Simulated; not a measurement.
## Atom list for Random diamond-structure alloy of Si and Ge (64 atoms)

Diamond-structure Si, 2 x 2 x 2 conventional cells, 31 of 64 Si sites given to Ge at random (x = 0.484), lattice by Vegard's rule (a = 5.541 Å); minimised with a classical potential.

This is the geometry as built. Method: Kohn-Sham DFT, PBE, PAW (set soft_2), plane waves; cutoff 420 eV, Γ point, gaussian smearing of 0.025 eV.

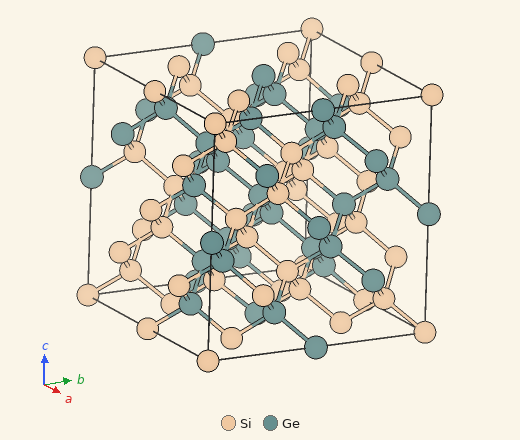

The structure (silicon light orange, germanium teal). Bonds to atoms that aren't drawn are left out. Some periodic images of atoms are drawn too.

Extended XYZ; positions in Å, forces in eV/Å, q the intrinsic-atomic-orbital charge in e:

```xyz
64
Lattice="11.082 0.000 0.000 0.000 11.082 0.000 0.000 0.000 11.082" Properties=species:S:1:pos:R:3:charge:R:1:forces:R:3 pbc="T T T"
Si 11.080 0.009 0.013 0.00 -0.019 -0.024 -0.007
Si 1.382 1.376 1.380 0.00 -0.050 0.069 0.062
Si 0.011 2.734 2.741 0.06 0.010 -0.026 -0.027
Ge 1.384 4.097 4.150 -0.04 0.021 -0.168 -0.016
Si 2.755 0.031 2.776 0.03 -0.005 -0.026 0.053
Si 4.137 1.360 4.170 0.01 -0.077 -0.023 0.052
Si 2.747 2.771 0.029 0.03 0.027 0.040 -0.012
Si 4.148 4.125 1.375 0.07 -0.069 -0.001 0.002
Ge 0.030 0.014 5.535 -0.05 0.155 0.009 0.004
Si 1.397 1.400 6.920 0.07 0.061 0.004 -0.078
Ge 11.076 2.761 8.318 -0.09 0.012 0.022 -0.031
Si 1.414 4.134 9.699 0.05 0.036 0.041 0.027
Ge 2.755 11.067 8.300 -0.06 -0.065 -0.047 -0.059
Ge 4.146 1.378 9.735 -0.05 0.014 -0.002 0.133
Si 2.773 2.720 5.538 0.05 -0.021 -0.039 0.050
Ge 4.122 4.143 6.922 -0.05 -0.144 -0.014 -0.014
Ge 0.006 5.517 11.062 -0.02 0.072 -0.059 -0.070
Ge 1.397 6.950 1.361 -0.02 0.088 0.070 -0.096
Ge 11.079 8.361 2.761 -0.05 0.027 0.127 -0.001
Si 1.424 9.715 4.150 0.05 0.035 0.027 0.007
Ge 2.786 5.523 2.758 -0.02 0.053 -0.063 -0.061
Ge 4.159 6.949 4.169 -0.02 -0.047 0.070 0.063
Si 2.754 8.350 11.061 0.07 -0.073 0.061 -0.006
Ge 4.139 9.728 1.369 -0.07 -0.046 0.036 -0.084
Ge 11.063 5.513 5.555 -0.02 -0.058 -0.081 0.064
Ge 1.416 6.933 6.930 -0.04 0.111 0.002 0.027
Ge 0.013 8.335 8.342 -0.03 0.065 0.065 0.106
Si 1.374 9.721 9.737 0.04 0.021 -0.061 0.031
Si 2.756 5.519 8.331 0.07 -0.009 -0.046 0.002
Ge 4.130 6.938 9.698 -0.05 -0.162 -0.007 0.005
Si 2.777 8.353 5.537 0.04 0.049 0.052 -0.023
Si 4.163 9.708 6.890 0.05 -0.018 -0.016 -0.088
Si 5.560 11.066 11.067 0.06 0.026 -0.029 -0.036
Ge 6.944 1.359 1.372 -0.06 0.066 -0.088 -0.098
Ge 5.530 2.763 2.791 -0.07 -0.049 0.060 0.057
Si 6.953 4.152 4.153 0.05 0.030 0.055 0.017
Si 8.312 11.053 2.766 0.05 -0.010 -0.023 0.004
Ge 9.682 1.395 4.132 -0.07 -0.033 0.062 -0.086
Si 8.339 2.733 11.065 0.07 0.038 -0.009 -0.007
Ge 9.683 4.123 1.394 -0.07 -0.048 -0.088 0.044
Si 5.524 11.071 5.514 0.02 -0.039 -0.045 -0.056
Ge 6.943 1.360 6.901 -0.06 0.042 -0.025 -0.034
Ge 5.543 2.759 8.314 0.00 -0.005 0.018 0.015
Ge 6.969 4.152 9.700 -0.04 0.146 -0.020 -0.031
Si 8.312 0.010 8.358 0.05 0.025 -0.037 0.051
Si 9.702 1.358 9.717 0.01 -0.060 0.000 0.042
Si 8.313 2.795 5.532 0.05 0.017 0.067 -0.014
Si 9.659 4.143 6.937 0.04 -0.074 0.050 -0.019
Ge 5.551 5.544 0.035 -0.04 0.010 -0.014 0.109
Si 6.964 6.937 1.392 0.04 0.026 0.002 0.036
Ge 5.574 8.333 2.762 -0.05 0.131 0.028 0.007
Si 6.921 9.740 4.152 0.04 -0.004 0.000 -0.033
Si 8.280 5.526 2.758 0.04 -0.020 0.005 -0.008
Ge 9.669 6.918 4.134 -0.02 -0.097 -0.063 -0.062
Si 8.293 8.340 0.022 0.03 0.007 -0.002 0.001
Si 9.679 9.729 1.362 0.02 -0.038 -0.006 0.037
Ge 5.573 5.536 5.548 -0.05 0.135 0.003 0.036
Si 6.938 6.916 6.947 0.06 0.058 -0.058 -0.001
Ge 5.560 8.340 8.298 -0.07 0.082 0.040 -0.081
Si 6.945 9.715 9.716 0.02 -0.014 0.044 0.057
Si 8.311 5.542 8.281 0.04 -0.017 0.014 -0.062
Ge 9.654 6.932 9.701 -0.05 -0.126 0.005 -0.023
Ge 8.271 8.327 5.544 -0.04 -0.145 0.007 0.031
Ge 9.683 9.726 6.948 -0.02 -0.053 0.054 0.086
```

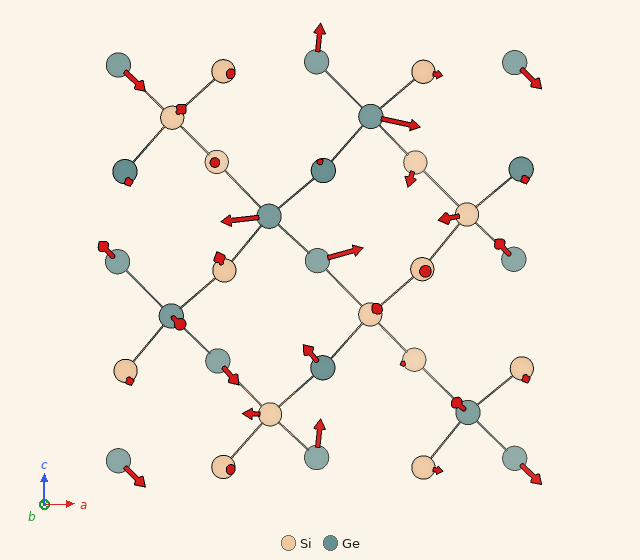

The forces as arrows, the longest 0.170 eV/Å. Drawn is a slice 5 Å thick, seen along the normal of the ac plane. Bonds to atoms that aren't drawn are left out.

Only the Γ point is sampled, in a cell whose shortest periodic width is 11 Å.

The r.m.s. force component is 0.0569 eV/Å; the longest force, 0.170 eV/Å, acts on Ge4.

Measured cost: 16 s on 4 threads of Arm Neoverse V2, shared host (SCF and DOS, PBE, Si33Ge31, 64 atoms, k-mesh 1×1×1, cutoff 420 eV).

[Logs are printed without paths, hosts, clocks, repeated set-up lines and the standing remarks that a program may print on its own settings, such as how far it seeks lower states.]

[Hosts, paths, dates, database ids (printed as entryN), source tags and the programs' standing remarks are cut or masked in the printed files.]
